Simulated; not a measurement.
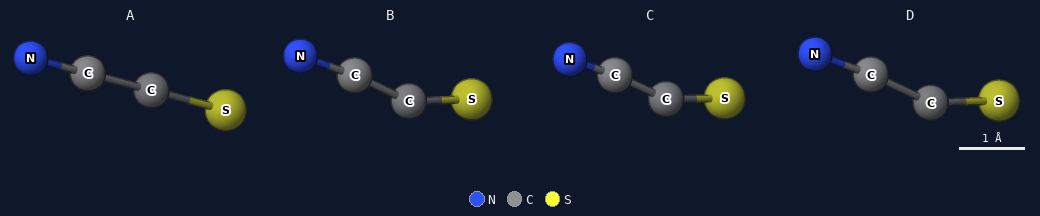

4 geometries from one relaxation of C$_{2}$NS (multiplicity 2), in shuffled order. A ball-and-stick model, seen from a free direction.



Theory: UKS PBE-D4/def2-SVP. Settings: force threshold 0.03 eV/Å; at most 250 steps.

### Order the frames from highest to lowest energy.

C, B, D, A. They are steps 0, 1, 2, 5, at +13.373 eV, +3.582 eV, +0.497 eV relative to the last. After 5 geometry steps the energy has fallen by 13.373 eV. Largest force component: 49 eV/Å at the start, 0.03 eV/Å at the end. The largest move after the best rigid fit is that of the S atom, 0.46 Å. Largest moves by element: S 0.46 Å, N 0.41 Å, C 0.20 Å. Some distances before and after: C–S 2.311 → 2.903 Å, C–N 2.037 → 2.539 Å, C–S 1.259 → 1.565 Å, C–N 0.949 → 1.200 Å. Among the angles between lasting bonds that change: C–C–S 159.3° → 180.0°, N–C–C 174.9° → 180.0°. Cost: 64 s on 2 threads of Arm Neoverse V2, on a shared host.
